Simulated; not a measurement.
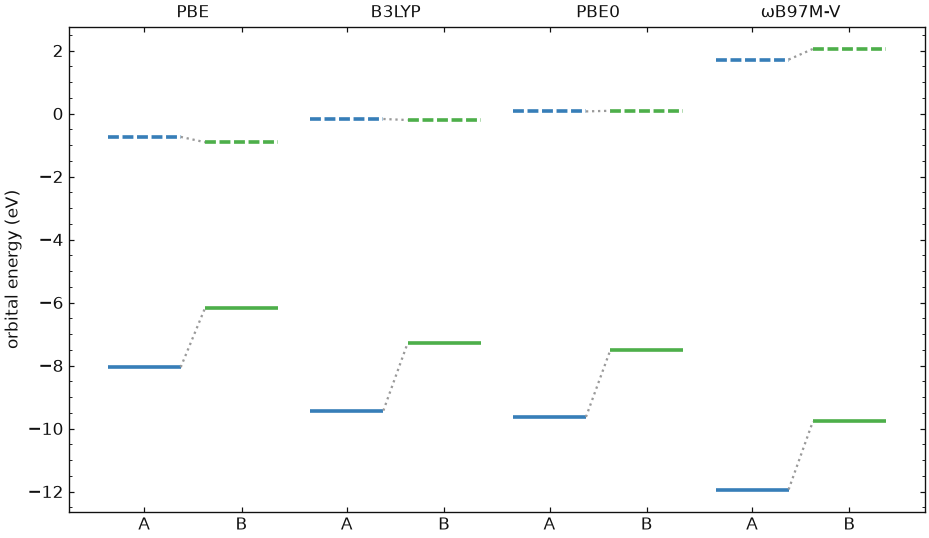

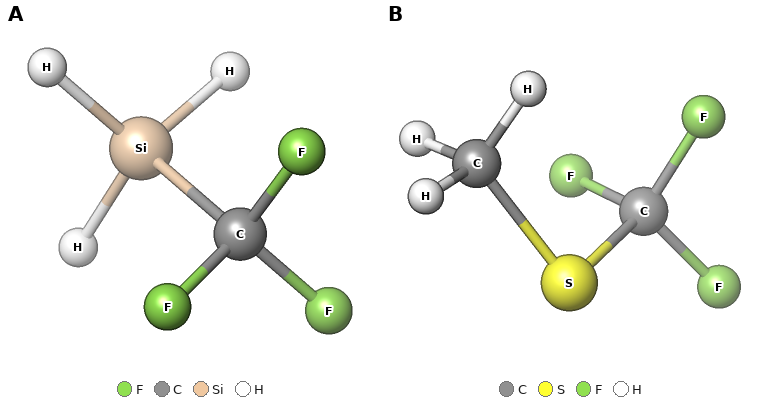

One change: A, CH₃F₃Si (SMILES FC(F)(F)[SiH3]), becomes B, C₂H₃F₃S (SMILES CSC(F)(F)F). SiH₃ on C is replaced by CH₃S (bound through S). HOMO (solid) and LUMO (dashed) computed in def2-TZVPP at PBE0-D4/def2-TZVP geometries, both minima by their frequencies, gas phase. Empty levels above zero depend strongly on the basis.

Q: What does the change do to HOMO and LUMO?

A: PBE: the HOMO rises by 1.88 eV, the LUMO falls by 0.17 eV, and the separation goes from 7.31 to 5.26 eV. B3LYP: the HOMO rises by 2.15 eV, the LUMO falls by 0.03 eV, and the separation goes from 9.26 to 7.08 eV. PBE0: the HOMO rises by 2.12 eV, the LUMO rises by 0.02 eV, and the separation goes from 9.70 to 7.60 eV. ωB97M-V: the HOMO rises by 2.16 eV, the LUMO rises by 0.34 eV, and the separation goes from 13.65 to 11.83 eV.

Q: Do the functionals agree on the effect?

A: Not on every direction; the HOMO shift lies between 1.88 and 2.16 eV and the LUMO shift between −0.17 and 0.34 eV, while the separations themselves differ by up to 6.6 eV between functionals.
